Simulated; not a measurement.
**Run report: C9O, single-point calculation**

- system: C9O (slab, 10 atoms in the cell)
- method: DFT PBE+D3(BJ), scalar-relativistic, plane waves, PAW, PAW set soft_1, no spin polarisation

Figures and captions count atoms from 1; the log counts them from 0 in places.

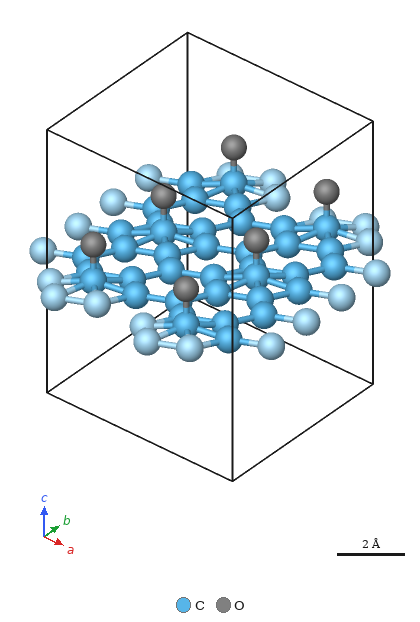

Figure 1. The structure as given in the input (ball-and-stick view of the 2 × 2 repeat of the cell, with the vacuum cut short, seen slightly off an axis; neighbours outside the cell are drawn fainter). An atom can appear more than once, as a periodic image. Near neighbours in the periodic cell (some may lie outside the picture): C has 3 C at 1.42 Å; C has 4 C at 1.42 to 1.44 Å; C has 6 C at 1.44 Å and 1 O at 1.16 Å; O has 1 C at 1.16 Å.

## Results in brief

| quantity | value |
| --- | --- |
| outcome | converged |
| electrons treated | 42 |
| free energy | −2801.4549 eV |
| work function, top face | 5.36 eV |
| work function, bottom face | 3.23 eV |
| Fermi energy | −1.508 eV |
| gap on the k-point mesh | none (metallic) |
| work function (upper face) | 5.36 eV |
| largest force (length of the vector) | 19.231 eV/Å |
| hardware | 1 thread of AMD EPYC (Zen 5), 32 GiB of memory available, shared host |
| wall time | 3.6 s |
| peak memory | 0.51 GiB |

The program warns: the exchange-correlation potential is rough where the density is thin.

## Input
```yaml
crystal:
  lattice:
    - [4.9314011433, 1.0e-10, 0.0]
    - [-2.4657005717, 4.2707186663, 0.0]
    - [0.0, 0.0, 18.0]
  atoms:
    - { symbol: C, position: [0.1666666667, 0.3333333333, 0.2222222222] }
    - { symbol: C, position: [0.1666666667, 0.8333333333, 0.2222222222] }
    - { symbol: C, position: [0.6666666667, 0.3333333333, 0.2222222222] }
    - { symbol: C, position: [0.6666666667, 0.8333333333, 0.2222222222] }
    - { symbol: C, position: [0.3333333333, 0.1666666667, 0.2222222222] }
    - { symbol: C, position: [0.3333333333, 0.6666666667, 0.2222222222] }
    - { symbol: C, position: [0.8333333333, 0.1666666667, 0.2222222222] }
    - { symbol: C, position: [0.8333333333, 0.6666666667, 0.2222222222] }
    - { symbol: C, position: [0.5, 0.0, 0.2355555556] }
    - { symbol: O, position: [0.5, 0.0, 0.3] }
basis:
  ecutwfc: 420
kpoints:
  mp_grid: { grid: [6, 6, 1] }
hamiltonian:
  xc: pbe
  pseudopotentials: { kind: paw, paw: { folder: soft_1 } }
  dispersion: d3bj
scf:
  occupations: { method: gaussian, width: 0.1 }
output:
  forces: true
  eigenvalues: true
  write_density: true
  write_potential: true
  elf: true
  volumetric_format: npy
efield:
  axis: 3
  dipole_correction: true
  ramp_width: 0.04
```

Run as:
```bash
dft run input.yaml --threads 1 --pin off --max-ram 3072MiB --backend cpu --events-out ev --progress --plain --runs-dir out
```

## Output
```
Engine: dft, x86_64-unknown-linux-gnu
Pseudopotentials: kind: paw
Pseudopotential: C, paw, valence charge 4, recommended cutoff 420 eV (normal), [file]
Pseudopotential: O, paw, valence charge 6, recommended cutoff 420 eV (normal), [file]
Functional definition: PBE
  parameter kappa = 0.804
  parameter beta = 0.06672455060314922
  exchange = pbe_x(kappa = kappa, mu = beta*pi^2/3)
  correlation = pbe_c(beta = beta)
Crystal: 10 atoms, lattice volume = 379.091 Å³
Basis set: ecut = 420 eV, 7375 PW (Γ), exchange–correlation on 72×72×250 points (8 copies of the dense FFT grid, shifted against one another)
Bands: 31, of which v1, the nominal top of the filled ones, is band 21 counted from 1 (20 counted from 0)
Symmetry: 12 space group operations
Space group: P6mm (ITA 183), of the structure as read, at distance tolerance 7.2e-5 Å
k-points: 7 of 36
Non-local potential: C, projectors of the file, l = 0: 2, l = 1: 2, l = 2: 1
Non-local potential: O, projectors of the file, l = 0: 2, l = 1: 2, l = 2: 1
PAW form: soft (Blöchl's): semilocal exchange-correlation on the pseudo side does not see the compensation charge
PAW one-centre angular grid: C, 110 points (default); XC on 64 Gauss nodes
PAW one-centre angular grid: O, 110 points (default); XC on 64 Gauss nodes
Initial density: superposition of atomic densities (neutral atoms: chi_scale 0, normalization atom)
Initial wavefunctions: pseudopotential atomic-orbital guess
Functional: x = pbe(κ = 0.804, μ = 0.2195149727645171), c = pbe(β = 0.06672455060314922)
SCF iter   1: F=—  HF=-2806.356999 eV  |F-HF|=—  |Δ(HF+E_count)|=         —  Δρ=6.60e-2  dr2=1.49e1  ethr=3.10e-3  p=-0.000 e·Å  D=-2.70e-7 V/Å  ΔV_dip=0.00 eV  dr2_dipole=2.79e-1  V_vac-E_F(+/−)=7.10/7.10 eV  ⟨swp⟩=10.1  Hψ=1403  notcnv=0  defer=2
efield: sawtooth ramp at fractional position 0.7411 (placed from the atoms, in the widest stretch of the axis that holds none; the zero of the levels goes with the place), width 0.0400; the density the first Hamiltonian is built on has a dipole p = -0.000 e·Å; the dipole correction subtracts the counter field D = -2.70e-7 V/Å, which shifts the + side's vacuum level by +0.00 eV against the − side's; the planar-averaged density in the ramp window peaks in size at 5.8e-7 e/Å³
preconditioner: auto → LDOS  [insulator: Δε(μ)=0.312 eV  Ē_g=15.666 eV  σ=0.100 eV  W_gap=0.83  n_scr=52 (ndim 8)  ℏωp=12.1 eV  f_vac=0.738  D(μ)=1.19/eV (n_scr^D=4)  ε∞_Penn≈1.6  β→1.0]
SCF iter   2: F=—  HF=-2820.275554 eV  |F-HF|=—  |Δ(HF+E_count)|=    1.39e1  Δρ=1.59e-1  dr2=1.40e2  ethr=3.10e-3  p=-0.604 e·Å  D=-2.88e-1 V/Å  ΔV_dip=5.19 eV  dr2_dipole=1.00e1  V_vac-E_F(+/−)=5.57/0.38 eV  ⟨swp⟩=8.1  Hψ=872  notcnv=0  defer=24  recentre
SCF iter   3: F=—  HF=-2802.632204 eV  |F-HF|=—  |Δ(HF+E_count)|=    1.76e1  Δρ=3.18e-2  dr2=4.11e0  ethr=3.10e-3  p=-0.015 e·Å  D=-7.25e-3 V/Å  ΔV_dip=0.13 eV  dr2_dipole=1.68e-1  V_vac-E_F(+/−)=6.14/6.03 eV  ⟨swp⟩=4.6  Hψ=759  notcnv=0  defer=24
SCF iter   4: F=—  HF=-2801.486839 eV  |F-HF|=—  |Δ(HF+E_count)|=    1.15e0  Δρ=7.40e-3  dr2=2.28e-1  ethr=3.10e-3  p=-0.218 e·Å  D=-1.04e-1 V/Å  ΔV_dip=1.87 eV  dr2_dipole=2.76e-3  V_vac-E_F(+/−)=5.39/3.52 eV  ⟨swp⟩=5.1  Hψ=560  notcnv=0  defer=24
SCF iter   5: F=—  HF=-2801.456971 eV  |F-HF|=—  |Δ(HF+E_count)|=   2.99e-2  Δρ=2.37e-3  dr2=3.61e-2  ethr=5.42e-4  p=-0.201 e·Å  D=-9.60e-2 V/Å  ΔV_dip=1.73 eV  dr2_dipole=4.05e-3  V_vac-E_F(+/−)=5.25/3.53 eV  ⟨swp⟩=2.7  Hψ=346  notcnv=0  defer=24
SCF iter   6: F=—  HF=-2801.455569 eV  |F-HF|=—  |Δ(HF+E_count)|=   1.40e-3  Δρ=1.03e-3  dr2=7.90e-3  ethr=8.58e-5  p=-0.227 e·Å  D=-1.08e-1 V/Å  ΔV_dip=1.95 eV  dr2_dipole=8.73e-4  V_vac-E_F(+/−)=5.31/3.36 eV  ⟨swp⟩=2.4  Hψ=397  notcnv=0  defer=24
SCF iter   7: F=—  HF=-2801.455036 eV  |F-HF|=—  |Δ(HF+E_count)|=   5.33e-4  Δρ=3.85e-4  dr2=9.46e-4  ethr=1.88e-5  p=-0.240 e·Å  D=-1.15e-1 V/Å  ΔV_dip=2.06 eV  dr2_dipole=8.72e-5  V_vac-E_F(+/−)=5.33/3.27 eV  ⟨swp⟩=2.3  Hψ=319  notcnv=0  defer=24
SCF iter   8: F=—  HF=-2801.454993 eV  |F-HF|=—  |Δ(HF+E_count)|=   4.34e-5  Δρ=9.77e-5  dr2=4.17e-5  ethr=2.25e-6  p=-0.245 e·Å  D=-1.17e-1 V/Å  ΔV_dip=2.11 eV  dr2_dipole=3.23e-6  V_vac-E_F(+/−)=5.35/3.24 eV  ⟨swp⟩=2.4  Hψ=320  notcnv=0  defer=24
SCF iter   9: F=—  HF=-2801.454899 eV  |F-HF|=—  |Δ(HF+E_count)|=   9.42e-5  Δρ=2.39e-5  dr2=1.82e-6  ethr=9.92e-8  p=-0.247 e·Å  D=-1.18e-1 V/Å  ΔV_dip=2.12 eV  dr2_dipole=2.07e-8  V_vac-E_F(+/−)=5.36/3.23 eV  ⟨swp⟩=2.0  Hψ=389  notcnv=0  defer=24
SCF iter  10: F=—  HF=-2801.454903 eV  |F-HF|=—  |Δ(HF+E_count)|=   3.99e-6  Δρ=6.21e-6  dr2=1.40e-7  ethr=4.34e-9  p=-0.247 e·Å  D=-1.18e-1 V/Å  ΔV_dip=2.12 eV  dr2_dipole=1.07e-8  V_vac-E_F(+/−)=5.36/3.23 eV  ⟨swp⟩=2.0  Hψ=332  notcnv=0  defer=24
SCF iter  11: F=-2801.454903 eV  HF=-2801.454903 eV  |F-HF|=8.62e-8  |Δ(HF+E_count)|=   3.03e-7  Δρ=1.86e-6  dr2=1.14e-8  ethr=2.38e-10  p=-0.247 e·Å  D=-1.18e-1 V/Å  ΔV_dip=2.12 eV  dr2_dipole=5.66e-10  V_vac-E_F(+/−)=5.36/3.23 eV  ⟨swp⟩=25.4  Hψ=2324  notcnv=0
SCF 1 converged in 11 iterations: F = -2801.454903 eV  dr2 = 1.14e-8
  greatest PAW one-centre occupation: 0.895 electrons in one spin orbital (limit 2), on the O atom at site 9 (counted from 0), in its partial waves of l = 0
```

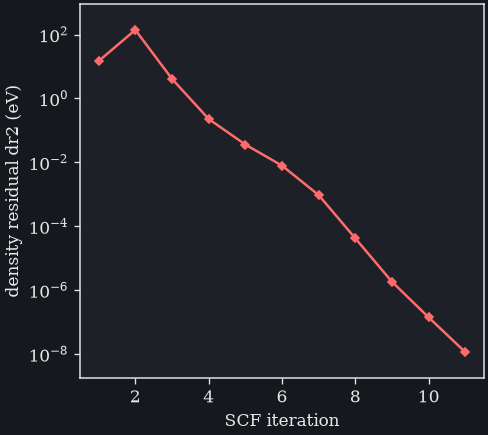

Figure 2. Convergence of the self-consistent field: density residual dr2 against the SCF iteration. The residual comes down, with one marked jump up, by a factor of about 9, at step 2.

```
WARN: The output density's exchange-correlation potential varies sharply where the density is thin. Do not read a vacuum level from v_tot or v_xc, or from such a field of the output density. On a cell that repeats whose density bears no net charge and no dipole along the vacuum's axis use v_es (v_loc + v_h of the components); under efield.dipole_correction with no amplitude use v_es + v_field, which holds any external_charges[].barrier, or the levels of the report's work_function block, which leave it out; under a non-zero efield.amplitude the vacuum is tilted and has no level; on a cell that repeats and bears such a dipole with no correction it is tilted too, and efield.dipole_correction with no amplitude gives each side of its ramp a level where efield: is served; in a cell that repeats whose density bears a net charge (total_charge, or a fill off its count) it is curved and has none; of a slab under crystal.periodic whose density bears no net charge use v_es, which has a level on each side, short of where the two are joined; of another it falls or rises all the way out and has none; of a slab beside external_charges read slab_vacuum_level instead, which it has where they leave it neutral. The grid or the basis barely resolves most such structure, and the values can differ between equally converged runs; as a rule a tighter scf.convergence.dr2_threshold does not remove it. Where the density itself ripples (under the LDA too) a higher basis.ecutwfc lessens it. The files hold the spikes' plane waves up to the density's cutoff. Files: v_tot_of_output_density and the like, and their columns of v_z.tsv (output.write_potential); v_xc_of_output_density and the like, and their columns of v_comp_z.tsv (output.write_potential_components). Measured: with its Gaussian average of σ = 0.25 Å subtracted twice, the exchange-correlation potential is over 0.1 eV at 35 of the grid points where the equally averaged density (valence and model cores) is under 1e-3 e/Å³, and 0.140 eV at the most among them, at an averaged density of 8.3e-4 e/Å³. The input density's (outcome.potential() and, of a run that writes arrays, v_tot and v_xc) is over 0.1 eV, so measured, at 87 points of its own thin density, 0.222 eV at the most. See output.write_potential in the manual, Limitations
SCF converged after 11 iterations
Free energy (F): -2801.454903 eV
Harris-Foulkes:  -2801.454903 eV  (|F-HF|=8.62e-8)
Internal energy: -2801.448267 eV  (E = F + TS)
E sigma→0 (E₀):  -2801.451585 eV
Entropy (-TS):   -0.006636 eV (-0.664 meV/atom)
Fermi energy:    -1.507924 eV
Dipole field:    D = -0.117782 V/Å  (p = -0.246752 e·Å, saw-weighted, corrected)
Work function:   Φ+ = 5.3551 eV   Φ− = 3.2349 eV
Levels:          The Fermi level and band energies are counted from a zero that moves with the ramp; work functions are not
--- Per-component energies (eV) ---
  E_band       = -555.513238
  E_kinetic    = 1019.407361
  E_local      = -18939.222736  (includes V_loc(G=0)·N_el)
  E_nonlocal   = 269.136082
  E_hartree    = 8920.301555
  E_xc         = -502.582545
  E_vxc        = -623.113181  (∫ρ·V_xc dr)
  E_paw        = -1068.568111  (= ΣΔE_a)
  E_vpaw       = -119.994798  (= ΣTr[D̂ρ^β])
  E_aug_tail   = 0.000988  (compensation charges beyond the density's cutoff)
  E_efield     = 0.014531  (sawtooth field / dipole correction)
  E_vefield    = -2.331284  (∫n·V_field dr)
  E_ewald      = 7500.898101
  E_disp       = -0.833493  (pairwise vdW)
  E_smearing   = -0.006636  (= −TS)
  E_closure    = -0.000000  (closes the sum)
  Σ components = -2801.454903   (vs F -2801.454903, Δ=0.00e0)
--- Forces (eV/Å), atoms counted from 1 ---
  atom   1  C      0.00000000     0.00000000    -0.11268653
  atom   2  C     -6.87863131    -3.97137964    -3.93954635
  atom   3  C     -0.00000000     7.94275928    -3.93954635
  atom   4  C      6.87863131    -3.97137964    -3.93954635
  atom   5  C     -6.87863131     3.97137964    -3.93954635
  atom   6  C      0.00000000    -7.94275928    -3.93954635
  atom   7  C      6.87863131     3.97137964    -3.93954635
  atom   8  C     -0.00000000    -0.00000000    -0.11268653
  atom   9  C      0.00000000    -0.00000000     4.63174384
  atom  10  O      0.00000000     0.00000000    19.23080788
  max |Σ_I F_I| component: 9.94e-5 eV/Å
--- Band table (eV; the first three rows and the last of 7) ---
  k-point 0: bands = ["-30.3360", "-23.1542", "-23.1542", "-23.0916", "-20.0668", "-17.6198", "-17.3460", "-17.3460", "-12.7595", "-12.7595", "-11.0178", "-10.8755", "-8.5210", "-8.4806", "-8.4806", "-8.0478", "-8.0478", "-5.4496", "-2.3872", "-2.2812", "-2.2812", "-2.1422", "-2.1422", "-0.6095", "-0.0329", "-0.0329", "1.0314", "2.5295", "2.6153", "2.6153", "3.2198"]
  k-point 1: bands = ["-30.3214", "-23.4861", "-23.1989", "-22.8869", "-19.8254", "-18.5150", "-17.0445", "-16.0338", "-13.1543", "-12.9246", "-11.2556", "-10.7832", "-9.0653", "-8.6529", "-8.6115", "-8.2361", "-7.9753", "-5.8239", "-3.0547", "-2.3727", "-1.8634", "-1.6908", "-1.3210", "-0.3613", "0.2809", "0.5519", "1.2761", "2.7618", "2.9211", "3.3857", "3.4424"]
  k-point 2: bands = ["-30.2917", "-23.8130", "-23.2834", "-22.7887", "-19.5517", "-18.8365", "-16.2145", "-14.3533", "-13.8860", "-13.7610", "-11.2860", "-10.5759", "-10.2550", "-9.5235", "-9.1358", "-8.4501", "-7.6748", "-5.9909", "-4.0038", "-2.4037", "-1.4400", "-0.7953", "-0.4286", "0.3053", "1.3415", "1.9596", "2.0178", "3.4445", "3.6875", "4.0826", "4.5161"]
  k-point 6: bands = ["-30.2691", "-23.7219", "-23.7219", "-22.7165", "-19.0154", "-19.0154", "-15.9615", "-14.1342", "-14.1342", "-11.6429", "-11.6429", "-11.6159", "-11.2043", "-9.9338", "-9.6487", "-9.6487", "-6.8917", "-5.3521", "-5.3521", "-2.0832", "-2.0832", "0.3645", "1.7470", "1.7470", "2.6528", "2.7593", "2.7593", "3.4968", "3.7020", "3.7020", "4.7777"]
```

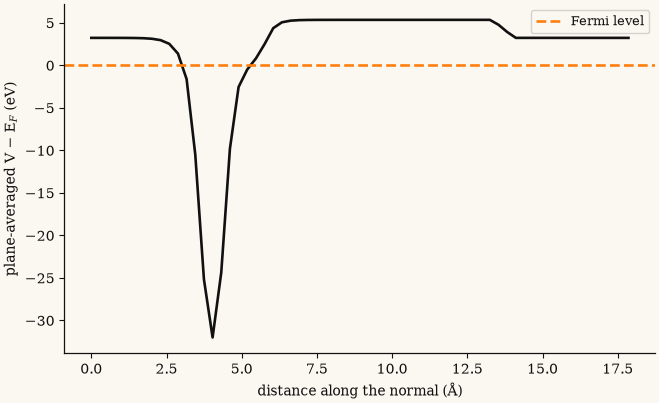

Figure 3. Plane average of the electrostatic potential energy of an electron across the cell, from the Fermi level. The vacuum level lies 5.36 eV above the Fermi level on the upper side and 3.23 eV on the lower.

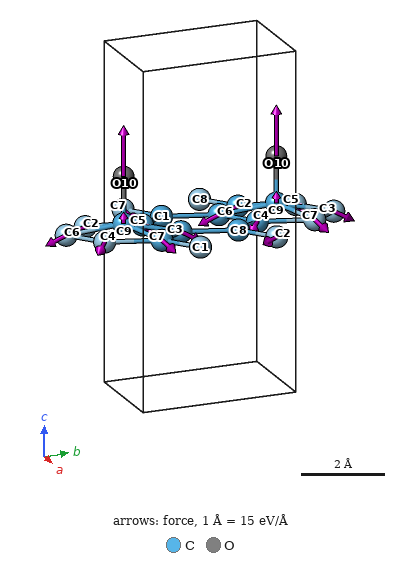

Figure 4. Forces on the atoms as pink arrows (ball-and-stick view of the cell of the calculation, with the vacuum cut short, seen slightly off an axis; neighbours outside the cell are drawn fainter; atoms are numbered from 1 in the order of the input); the smallest are left out. The largest act on O10 (19.23 eV/Å); C2, C3, C4, C5, C6, C7 (8.87 eV/Å). The geometry is not a stationary point of this energy.

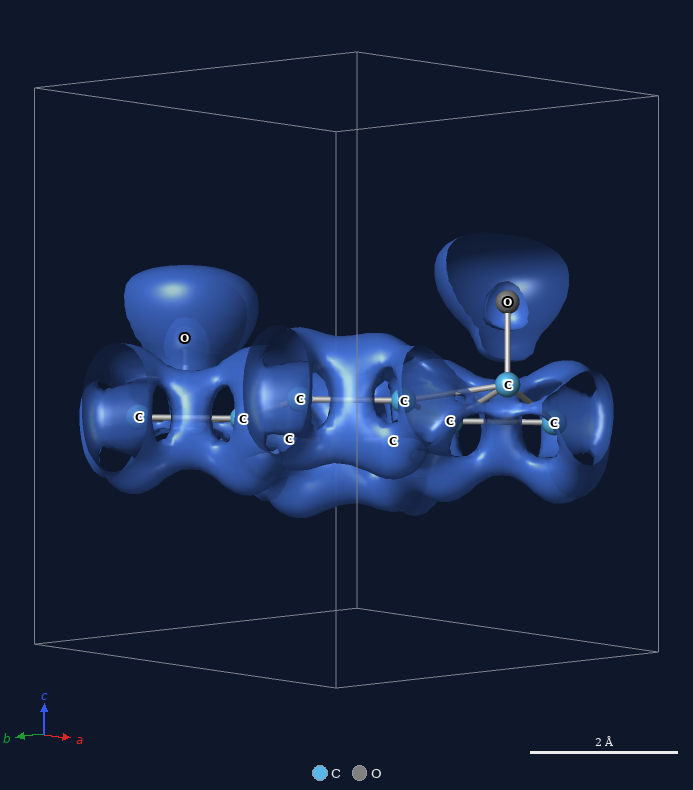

Figure 5. Isosurface of the ELF at 0.65 (blue), seen at an oblique angle. Core shells and regions of very low density are left out. Sticks mark near contacts. Along the contacts the grid gives the following. C–O (1.16 Å): the ELF peaks at about 0.90 between the atoms (inside overlapping PAW spheres, so only a guide); a double or triple bond. In a PAW calculation such maps are meaningful between the atoms, not at the nuclei.

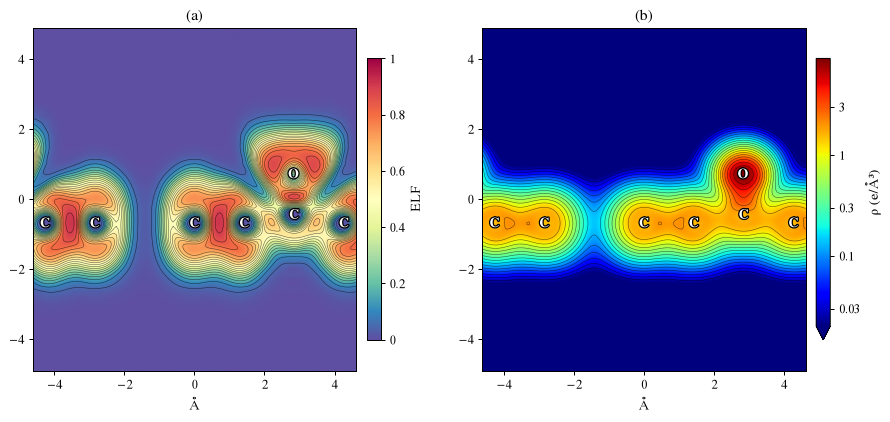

Figure 6. (a) electron localisation function; (b) valence pseudo-density on the (110) plane of the calculation cell, a cut from vacuum to vacuum. Atoms in the plane: C and O. C–O (1.16 Å): ρ at the midpoint is about 3.9 e/Å³; the ELF peaks at about 0.90 between the atoms (inside overlapping PAW spheres, so only a guide); a double or triple bond. C–C (1.42 Å): the density is about 1.9 e/Å³ at the midpoint; the ELF peaks at about 0.90 between the atoms, which marks a shared electron pair. The density dies away to nearly zero in the vacuum.
